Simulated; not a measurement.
**CCl₃NSi: geometry optimisation**

The task: find the minimum of CCl₃NSi nearest to the start.

The runs use an electronic-structure code; RKS wB97X-V/def2-SVP.

## 1. Starting geometry

SMILES `N#C[Si](Cl)(Cl)Cl`, 6 atoms, charge 0, spin multiplicity 1.

Atoms are counted from 1 here; the program's logs count them from 0.

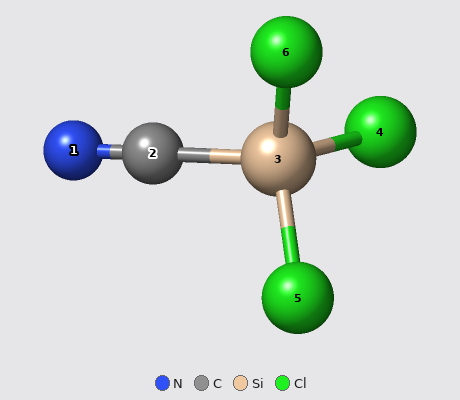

The starting geometry (nitrogen blue, carbon grey, silicon light orange, chlorine green); atoms are numbered from 1 in the order of the file.

Geometry (Å):

```mol
CCl3NSi
  3D, bonds by distance, orders not assigned

  6  5  0  0  0  0  0  0  0  0999 V2000
    1.8712   -1.3991    0.9828 N   0  0
    1.0064   -0.7497    0.5280 C   0  0
   -0.3571    0.2604   -0.2007 Si  0  0
   -1.7611   -1.0197   -0.9598 Cl  0  0
    0.4396    1.4265   -1.6820 Cl  0  0
   -1.1569    1.4177    1.2856 Cl  0  0
  1  2  8  0
  2  3  8  0
  3  4  8  0
  3  5  8  0
  3  6  8  0
M  END
```

## 2. Relaxation

The input, input.yaml:

```yaml
crystal:
  periodic: [false, false, false]
  atoms:
    - { symbol: "N", position_ang: [1.871212, -1.399091, 0.982751] }
    - { symbol: C, position_ang: [1.006357, -0.749685, 0.52796] }
    - { symbol: Si, position_ang: [-0.357142, 0.260415, -0.200707] }
    - { symbol: Cl, position_ang: [-1.761057, -1.019719, -0.959849] }
    - { symbol: Cl, position_ang: [0.439599, 1.426485, -1.681995] }
    - { symbol: Cl, position_ang: [-1.156868, 1.417695, 1.28564] }
basis:
  gaussian: { orbitals: def2-SVP }
hamiltonian:
  xc: { name: wB97X-V }
output:
  forces: true
relax:
  f_tol: 0.003
  max_steps: 120
```

Run with:

```
$ dft run input.yaml --threads 1 --pin off --max-ram 2560MiB --backend cpu --events-out ev --progress --plain --runs-dir out
```

What it wrote:

```text
Warning: RAYON_NUM_THREADS=1 ignored (pool sized by the plan → 1); use --threads N
The last accepted step is kept in <dir> (removed where the run ends without a failure and the disk answers)
Engine: dft, aarch64-unknown-linux-gnu
Functional definition: wB97X-V
  parameter omega = 0.3/bohr
  parameter cx = 0.167
  parameter cx1 = 0.603
  parameter cx2 = 1.194
  parameter css0 = 0.556
  parameter css1 = -0.257
  parameter cos0 = 1.219
  parameter cos1 = -1.850
  parameter b = 6.0
  parameter c = 0.01
  exchange = spin_sum(e_x_unif_sr(omega)*poly(b97_u_x, 1 - cx, cx1, cx2)) + cx*exact_x_sr(omega) + exact_x_lr(omega)
  correlation = spin_sum(e_c_pw_same_spin*poly(b97_u_same, css0, css1))
      + integral(e_c_pw_opposite_spin*poly(b97_u_opposite, cos0, cos1)) + vv10(b, c)
1016 factors; integrals over basis functions are off by at most 2.4e-4 eV
316 factors; integrals over basis functions are off by at most 7.7e-7 eV
mean field evaluation 1: about -47948.5490 eV, gradient 3.9e1 eV
mean field evaluation 2: about -47946.1060 eV, gradient 5.4e1 eV
mean field evaluation 4: about -47952.3615 eV, gradient 1.9e0 eV
mean field evaluation 8: about -47952.3979 eV, gradient 9.1e-2 eV
mean field evaluation 16: about -47952.3979 eV, gradient 3.0e-5 eV
mean field -47952.39792252 eV, -1762.2181203498 hartree, gradient 3.0e-5 eV, S^2 0.000000; 0 other end points of the search recorded, 0 dependent functions left out
the calculation of the forces begins
reference -47952.39792137 eV, -1762.2181203077 hartree; 39, 39 occupied and 61, 61 virtual orbitals, 1016 factors
relax step   1: F+E_penalty+E_count = -47952.39792252 eV  Δ(F+E_penalty+E_count) = +0.000e0 eV  max|allowed force component| = 1.369e0 eV/Å  Δτ_max = 0.0000 Å  (28 SCF iters, accepted)
these checks for a lower state are left out or cut short: starts, cluster_reference, orbital_swaps, neighbouring_geometries, increment
1016 factors; integrals over basis functions are off by at most 2.3e-4 eV
316 factors; integrals over basis functions are off by at most 7.5e-7 eV
mean field -47952.42309696 eV, -1762.2190454934 hartree, gradient 6.1e-6 eV, S^2 0.000000; 0 other end points of the search recorded, 0 dependent functions left out
the calculation of the forces begins
reference -47952.42309581 eV, -1762.2190454514 hartree; 39, 39 occupied and 61, 61 virtual orbitals, 1016 factors
relax step   2: F+E_penalty+E_count = -47952.42309696 eV  Δ(F+E_penalty+E_count) = -2.517e-2 eV  max|allowed force component| = 1.603e-1 eV/Å  Δτ_max = 0.0255 Å  (34 SCF iters, accepted)
these checks for a lower state are left out or cut short: starts, cluster_reference, orbital_swaps, neighbouring_geometries, increment
1016 factors; integrals over basis functions are off by at most 2.3e-4 eV
316 factors; integrals over basis functions are off by at most 7.5e-7 eV
mean field -47952.42433309 eV, -1762.2190909203 hartree, gradient 5.8e-6 eV, S^2 0.000000; 0 other end points of the search recorded, 0 dependent functions left out
the calculation of the forces begins
reference -47952.42433194 eV, -1762.2190908783 hartree; 39, 39 occupied and 61, 61 virtual orbitals, 1016 factors
relax step   3: F+E_penalty+E_count = -47952.42433309 eV  Δ(F+E_penalty+E_count) = -1.236e-3 eV  max|allowed force component| = 1.276e-2 eV/Å  Δτ_max = 0.0084 Å  (35 SCF iters, accepted)
these checks for a lower state are left out or cut short: starts, cluster_reference, orbital_swaps, neighbouring_geometries, increment
1016 factors; integrals over basis functions are off by at most 2.3e-4 eV
316 factors; integrals over basis functions are off by at most 7.5e-7 eV
mean field evaluation 32: about -47952.4243 eV, gradient 1.5e-1 eV
mean field -47952.42436768 eV, -1762.2190921915 hartree, gradient 7.6e-5 eV, S^2 0.000000; 0 other end points of the search recorded, 0 dependent functions left out
the calculation of the forces begins
reference -47952.42436653 eV, -1762.2190921494 hartree; 39, 39 occupied and 61, 61 virtual orbitals, 1016 factors
relax step   4: F+E_penalty+E_count = -47952.42436768 eV  Δ(F+E_penalty+E_count) = -3.459e-5 eV  max|allowed force component| = 1.072e-2 eV/Å  Δτ_max = 0.0017 Å  (23 SCF iters, accepted)
these checks for a lower state are left out or cut short: starts, cluster_reference, orbital_swaps, neighbouring_geometries, increment
1016 factors; integrals over basis functions are off by at most 2.3e-4 eV
316 factors; integrals over basis functions are off by at most 7.5e-7 eV
mean field -47952.42439446 eV, -1762.2190931759 hartree, gradient 1.1e-5 eV, S^2 0.000000; 0 other end points of the search recorded, 0 dependent functions left out
the calculation of the forces begins
reference -47952.42439332 eV, -1762.2190931339 hartree; 39, 39 occupied and 61, 61 virtual orbitals, 1016 factors
relax step   5: F+E_penalty+E_count = -47952.42439446 eV  Δ(F+E_penalty+E_count) = -2.679e-5 eV  max|allowed force component| = 1.288e-3 eV/Å  Δτ_max = 0.0038 Å  (27 SCF iters, accepted)
1016 factors; integrals over basis functions are off by at most 2.3e-4 eV
316 factors; integrals over basis functions are off by at most 7.5e-7 eV
mean field -47952.42439446 eV, -1762.2190931759 hartree, gradient 1.1e-5 eV, S^2 0.000000; 1 other end points of the search recorded, 0 dependent functions left out
the calculation of the forces begins
reference -47952.42439332 eV, -1762.2190931339 hartree; 39, 39 occupied and 61, 61 virtual orbitals, 1016 factors
Total energy: -47952.42439332 eV, -1762.2190931339 hartree
Atom 0 at     1.861061    -1.387972     0.981407 Å, force     0.000360    -0.000002     0.000416 eV/Å
Atom 1 at     1.006444    -0.752892     0.525706 Å, force    -0.001288     0.000708    -0.000917 eV/Å
Atom 2 at    -0.356605     0.259508    -0.201637 Å, force     0.001217    -0.000853     0.000775 eV/Å
Atom 3 at    -1.750809    -1.005835    -0.954485 Å, force    -0.000261     0.000041    -0.000150 eV/Å
Atom 4 at     0.429925     1.417177    -1.668899 Å, force    -0.000053     0.000120    -0.000115 eV/Å
Atom 5 at    -1.147915     1.406114     1.271707 Å, force     0.000025    -0.000014    -0.000011 eV/Å
Dipole moment:    -0.332159     0.246822    -0.177091 e Å
```

It took 94 s on 1 thread of Arm Neoverse V1, shared host; peak memory 0.33 GiB.

Step by step:

```tsv
step	energy from step 1 (eV)	largest force component (eV/Å)
1	0.0000	1.3692
2	-0.0252	0.1603
3	-0.0264	0.0128
4	-0.0264	0.0107
5	-0.0265	0.0013
```

Bonds that changed most:

```tsv
bond	before (Å)	after (Å)	change (Å)
Si3–Cl5	2.047	2.028	-0.019
Si3–Cl6	2.046	2.028	-0.019
Si3–Cl4	2.046	2.028	-0.018
N1–C2	1.173	1.158	-0.015
C2–Si3	1.847	1.847	+0.000
```

## 3. Summary of results

```
             quantity      value
        energy gained  0.0265 eV
root mean square move    0.015 Å
        dipole moment     2.16 D
```

**Reading.** Bond lengths: N1–C2 1.158 Å, C2–Si3 1.847 Å, Si3–Cl4 2.028 Å, Si3–Cl5 2.028 Å, Si3–Cl6 2.028 Å. Angles: N1–C2–Si3 180.0°, C2–Si3–Cl4 108.2°, C2–Si3–Cl5 108.2°, C2–Si3–Cl6 108.2°, Cl4–Si3–Cl5 110.8°, Cl4–Si3–Cl6 110.8°, Cl5–Si3–Cl6 110.8°. No frequencies were computed here.
